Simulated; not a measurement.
# Br2Cl3: a trial structure relaxed

Where does Br2Cl3 go from the start given, A-type sesquioxide type (P-3m1, No. 164)?

Method: DFT PBE, scalar-relativistic, plane waves, PAW.

1 further run of the same task is left out (it didn't finish).

## (1) The starting structure

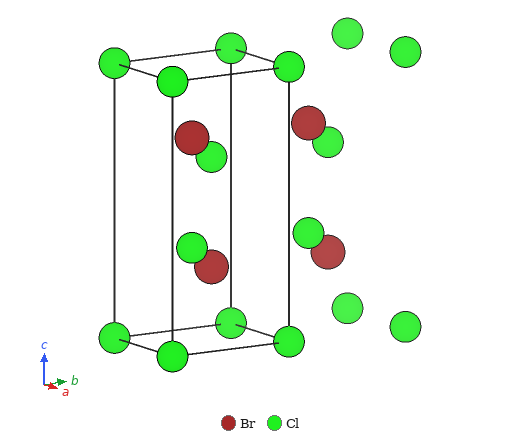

The starting structure, seen slightly off an axis (bromine red, chlorine green). 1×2×1 cells are drawn. Atoms on the faces are drawn again on the opposite ones.

As a file:

```xyz
5
Lattice="5.4368 0.0000 0.0000 -2.7184 4.7084 0.0000 0.0000 0.0000 8.4587" Properties=species:S:1:pos:R:3 pbc="T T T"
Br    0.0000    3.1389    2.0724
Br    2.7184    1.5695    6.3864
Cl    0.0000    0.0000    0.0000
Cl    0.0000    3.1389    5.4559
Cl    2.7184    1.5695    3.0029
```

## (2) Quick check of gap, pressure and forces

input.yaml reads:

```yaml
crystal:
  lattice:
    - [5.4367777587, 0.0, 0.0]
    - [-2.7183888793, 4.7083876537, 0.0]
    - [0.0, 0.0, 8.4587430611]
  atoms:
    - { symbol: Br, position: [0.3333333333, 0.6666666667, 0.245] }
    - { symbol: Br, position: [0.6666666667, 0.3333333333, 0.755] }
    - { symbol: Cl, position: [0.0, 0.0, 0.0] }
    - { symbol: Cl, position: [0.3333333333, 0.6666666667, 0.645] }
    - { symbol: Cl, position: [0.6666666667, 0.3333333333, 0.355] }
basis:
  ecutwfc: 420
kpoints:
  mp_grid: { grid: [6, 6, 2] }
hamiltonian:
  xc: pbe
scf:
  occupations: { method: gaussian, width: 0.1 }
  lower_state_search: "off"
output:
  forces: true
  stress: true
  eigenvalues: true
```

Started as:

```console
dft run input.yaml --threads 1 --pin off --max-ram 2560MiB --backend cpu --events-out ev --progress --plain --runs-dir out
```

Output (excerpt; [...] marks lines left out):

```text
Warning: RAYON_NUM_THREADS=1 ignored (pool sized by the plan → 1); use --threads N
[...]
Pseudopotentials: kind: paw
Pseudopotential: Br, paw, valence charge 7, recommended cutoff 420 eV (normal), Br.paw
Pseudopotential: Cl, paw, valence charge 7, recommended cutoff 420 eV (normal), Cl.paw
Functional definition: PBE
[...]
Crystal: 5 atoms, lattice volume = 216.531 Å³
Basis set: ecut = 420 eV, 4163 PW (Γ), exchange–correlation on 80×80×120 points (8 copies of the dense FFT grid, shifted against one another)
Bands: 23, of which v1, the nominal top of the filled ones, is band 18 counted from 1 (17 counted from 0)
Symmetry: 12 space group operations
Space group: P-3m1 (ITA 164), of the structure as read, at distance tolerance 6.0e-5 Å
[...]
SCF converged after 10 iterations
Free energy (F): -8800.258581 eV
[...]
E sigma→0 (E₀):  -8800.197186 eV
Entropy (-TS):   -0.122790 eV (-24.558 meV/atom)
Fermi energy:    -1.944020 eV
[...]
--- Forces (eV/Å), atoms counted from 1 ---
  atom   1  Br     0.00000000     0.00000000     0.20235926
  atom   2  Br    -0.00000000    -0.00000000    -0.20235926
  atom   3  Cl    -0.00000000    -0.00000000     0.00000000
  atom   4  Cl     0.00000000     0.00000000     0.39967440
  atom   5  Cl    -0.00000000     0.00000000    -0.39967440
[...]
--- Stress (GPa, compression-positive) ---
       -3.828091       0.000000      -0.000000
        0.000000      -3.828091       0.000000
        0.000000       0.000000      -1.806350
  P = ⅓ Tr σ = -3.1542 GPa (-31.542 kbar)
--- Band table (eV; the first three rows and the last of 14) ---
[... band rows left out ...]
[...]
```

Run time: 3.2 s. Hardware: 1 thread of Arm Neoverse V2, shared host; peak memory 0.4 GiB.

Read-out: pressure -3.2 GPa, largest force 0.40 eV/Å, gap on this mesh none (metal). The gap decides the next run's mesh: 12×12×6 points.

(Continued in part 2 of 3.)
